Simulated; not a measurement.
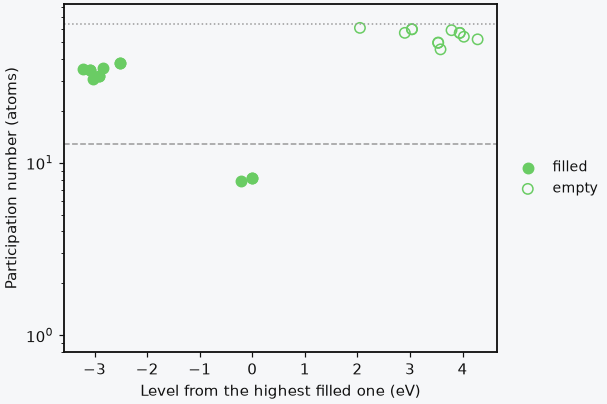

Levels near the gap of a 64-atom cell against the number of atoms over which each spreads (dotted: all atoms; dashed: a fifth of them). Host GaN with Ga on a site of N.

Calculation on Ga33N31 (defect cell), 64 atoms in the cell, cell charge −2 e; a = 9.00 Å, b = 9.00 Å, c = 9.00 Å, α = 90.00°, β = 90.00°, γ = 90.00°.

Method: DFT, HSE06, PAW, plane waves, one k point, (0.25, 0.25, 0.25), 420 eV cutoff, Fermi-Dirac smearing of 0.01 eV.

**Which of these levels are localised (under the dashed line)?**

3 of the 24 levels shown spread over less than a fifth of the cell: −0.21 eV (filled, over about 8 atoms, mostly Ga), 0.00 eV (filled, over about 8 atoms, mostly Ga) and 0.00 eV (filled, over about 8 atoms, mostly Ga).

**How far apart are the highest filled and the lowest empty level?**

The lowest empty level lies 2.05 eV above the highest filled one.

One k point in a finite cell, so levels carry errors of tenths of an eV.

A run of the HSE06 single point behind this (64 atoms in its input) took 14 s of wall time on one NVIDIA GB200 GPU, with 8 threads of Arm Neoverse V2. The host was shared, and the program was a development build.
